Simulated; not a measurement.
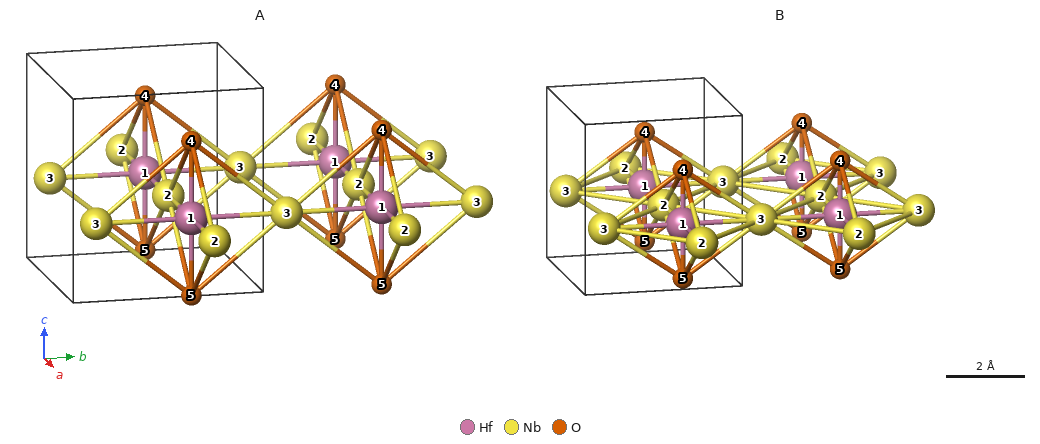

Two geometries of a crystal of HfNb$_{2}$O$_{2}$ (a generated structure, set up in P4/mmm) (coarse preliminary run), drawn at one scale. One is the start of a relaxation, the other its converged end. A ball-and-stick model of the cell of the calculation, repeated 2 × 2 × 1 with one cell outlined, seen slightly off an axis.

Computed with DFT PBE, scalar-relativistic, plane waves, PAW. Set-up: plane-wave cutoff 420 eV; k-point mesh 4 × 4 × 4; occupations gaussian; smearing width 0.1 eV; no spin polarisation; cell and atoms relaxed; force threshold 0.04 eV/Å; at most 70 steps.

Which geometry has the lower energy?

Answer. Structure A is the relaxed one. The largest moves relative to the cell, 0.33 Å, are those of O4 and O5. O5 goes along −c. Nb and Hf stay in place. The volume changes by +75.1 %, with a = b 4.185 → 5.064 Å (+21.0 %), c 4.541 → 5.430 Å (+19.6 %). Near-neighbour distances that change, for instance: Nb2–O4 2.542 → 3.260 Å, Nb2–Nb3 2.959 → 3.581 Å, Hf1–O4 1.444 → 2.053 Å, Hf1–Nb2 2.092 → 2.532 Å. The space group stays P4/mmm (No. 123). After 10 accepted moves (13 points after the start) the energy has fallen by 4622 meV per atom. The largest force component goes from 34 to 0.034 eV/Å. The pressure goes from 155.34 to 0.23 GPa. The line search rejected the trial step at point 3 of the run, counted from 0. At 2 points the geometry stayed and the basis and grid were re-selected for the new cell (energy shift of 170 meV per atom at most each time). Cost: 75 s on 1 thread of Intel(R) Xeon(R) Platinum 8375C CPU @ 2.90GHz (Ice Lake) (shared host), peak memory 0.48 GiB.

Limits of the set-up: the k-point mesh may be coarse for a cell with partly filled bands; without a dispersion correction the spacing of layers or molecules that only dispersion holds together is unreliable.
